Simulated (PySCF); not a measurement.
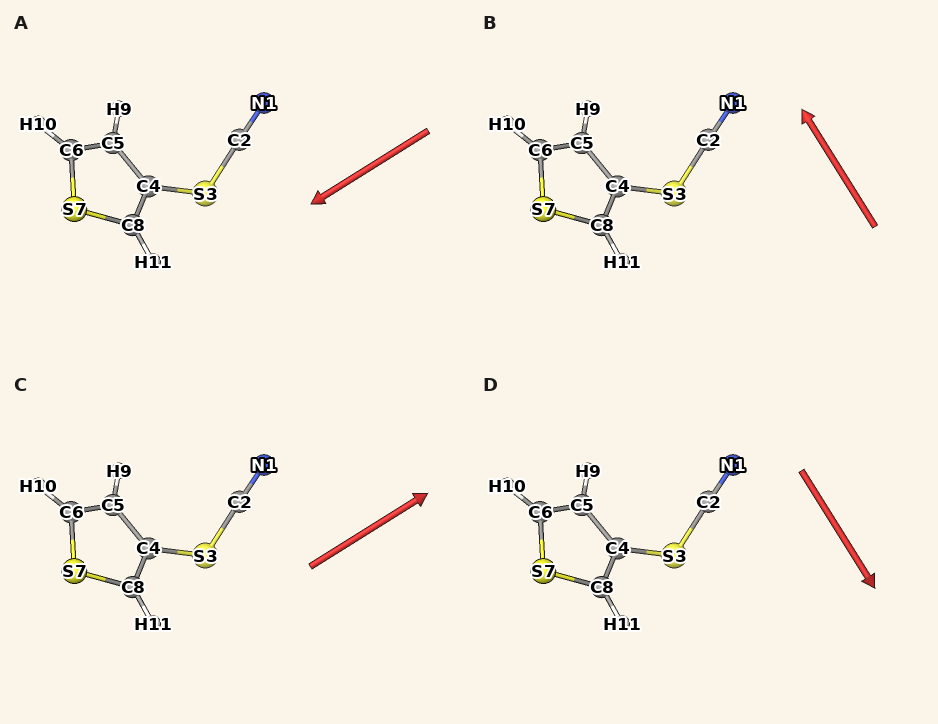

The same molecule four times, each with an arrow. The geometry was computed by an optimisation with PBE0-D3(BJ)/def2-TZVP. No frequency run is at hand to confirm it as a minimum. Method: B97-2/pcSseg-2, gas phase (PySCF 2.14.0).

### Which arrow points along the dipole moment, from the negative to the positive end?

A. The dipole moment is 4.16 D; it points from the side of N1 to the side of S7 (the outermost atoms at the two ends).

Cost: the B97-2/pcSseg-2 NMR shielding run behind this (11 atoms in its input) needed 56 s (wall time) on one thread of Arm Neoverse V1, with a peak memory of 1.5 GiB. The host was shared with other jobs.
